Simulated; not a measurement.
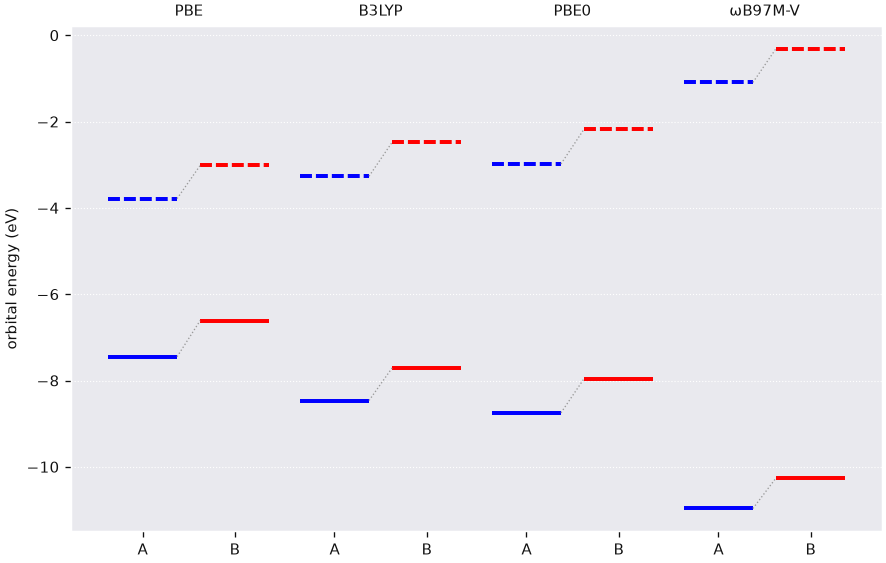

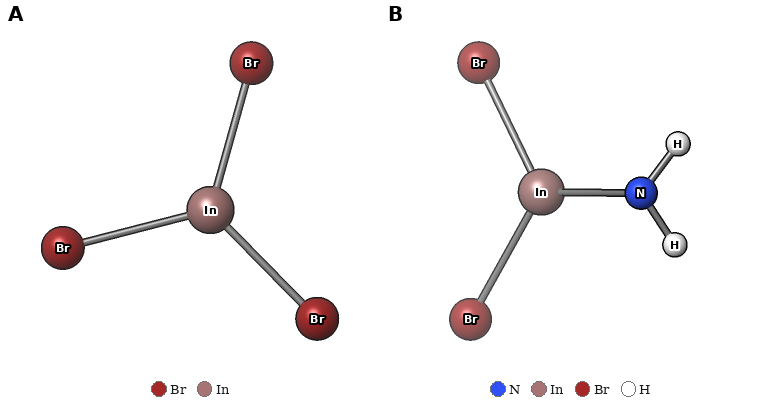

One change: A, InBr₃ (SMILES [Br][In]([Br])[Br]), becomes B, InNH₂Br₂ (SMILES [NH2][In]([Br])[Br]). Br on In is replaced by NH₂. HOMO (solid) and LUMO (dashed) computed in def2-TZVPP at PBE0-D4/def2-TZVP geometries, both minima by their frequencies, gas phase.

Question: What does the change do to HOMO and LUMO?

Answer: PBE: the HOMO rises by 0.84 eV, the LUMO rises by 0.77 eV, and the separation goes from 3.66 to 3.59 eV. B3LYP: the HOMO rises by 0.75 eV, the LUMO rises by 0.79 eV, and the separation goes from 5.20 to 5.23 eV. PBE0: the HOMO rises by 0.79 eV, the LUMO rises by 0.81 eV, and the separation goes from 5.77 to 5.78 eV. ωB97M-V: the HOMO rises by 0.71 eV, the LUMO rises by 0.78 eV, and the separation goes from 9.87 to 9.95 eV.

Question: Do the functionals agree on the effect?

Answer: They agree on the direction for both levels; the HOMO shift lies between 0.71 and 0.84 eV and the LUMO shift between 0.77 and 0.81 eV, while the separations themselves differ by up to 6.4 eV between functionals.

Note: core potentials past krypton; spin-orbit coupling is left out, and with In it can shift these values.
